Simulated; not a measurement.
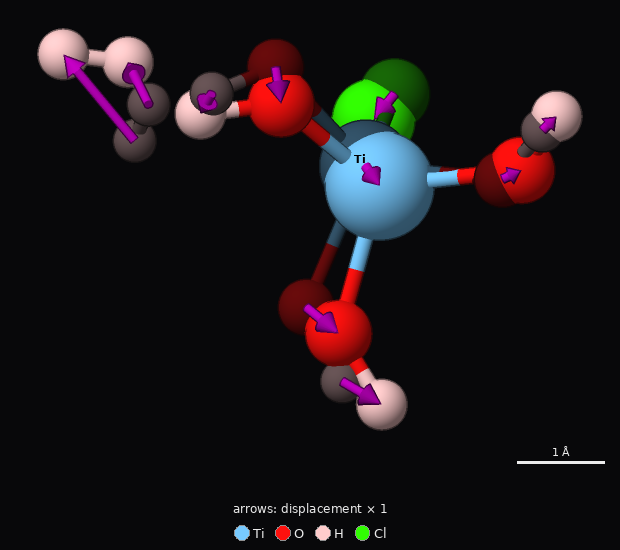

A relaxation of TiH₅O₃Cl. The starting structure is drawn faded, the final one solid; purple arrows show the displacements, at their true length. The two geometries are superimposed by the best rigid fit.

Style: ball-and-stick. Shown at a tilt.

The run was meant to prepare an end point of a later path (reaction) calculation, from a guessed geometry; whether the relaxed structure still is that end point isn't judged here.

The calculation used an electronic-structure code, RKS PBE0-D4/def2-SVP.

Input file:
```yaml
crystal:
  periodic: [false, false, false]
  atoms:
    - { symbol: Ti, position_ang: [-0.165185, -0.170303, 0.062524] }
    - { symbol: O, position_ang: [-0.106972, -0.316764, 1.918607] }
    - { symbol: H, position_ang: [-0.6155, 0.248835, 2.509725] }
    - { symbol: Cl, position_ang: [1.864312, -0.256148, -0.820513] }
    - { symbol: O, position_ang: [-1.041075, 1.270363, -0.449856] }
    - { symbol: H, position_ang: [-1.773292, 1.361858, -1.068813] }
    - { symbol: O, position_ang: [-1.065489, -1.550538, -0.553041] }
    - { symbol: H, position_ang: [-1.262224, -2.41193, -0.171323] }
    - { symbol: H, position_ang: [1.251233, 2.082414, 1.224256] }
    - { symbol: H, position_ang: [1.059293, 1.553413, 1.672834] }
basis:
  gaussian: { orbitals: def2-SVP }
hamiltonian:
  xc: pbe0
  dispersion: d4
relax:
  f_tol: 0.03
  max_steps: 50
```

Run as
```bash
dft run input.yaml --threads 4 --pin off --max-ram 5120MiB --backend cpu --events-out ev --progress --plain --runs-dir out
```

Which element moves most?

Hydrogen: up to 1.29 Å, against 0.54 Å for oxygen.

Describe the change and its energy.

The largest move after the best rigid fit is that of H9, 1.29 Å. By element the largest moves are H 1.29 Å, O 0.54 Å, Cl 0.40 Å, Ti 0.32 Å. Some distances before and after: Ti1–H9 2.904 → 4.143 Å, Ti1–H10 2.658 → 3.525 Å, Ti1–O2 1.863 → 1.764 Å, H9–H10 0.720 → 0.763 Å. Among the angles between lasting bonds that change: Ti1–O2–H3 123.3° → 133.3°, O5–Ti1–O7 106.6° → 110.0°, O2–Ti1–Cl4 111.4° → 108.3°. Among other motions, groups turn about Ti1–O2 by about 40°. After 25 accepted moves (31 points after the start) the energy has fallen by 5.56 kcal/mol. The largest force component goes from 1.7 to 0.019 eV/Å. The line search rejected the trial steps at points 4, 8, 10, 15, 18, 22 of the run, counted from 0. The forces were under the threshold at step 9 (counted from 0), but the run went on from there. Cost: 2.1 min on 4 threads of Intel(R) Xeon(R) Platinum 8259CL CPU @ 2.50GHz (Skylake/Cascade Lake), on a shared host, peak memory 0.33 GiB.

Limits of the set-up: the start holds two separate molecules, 2.2 Å apart at their closest, whose relative position is a soft coordinate.
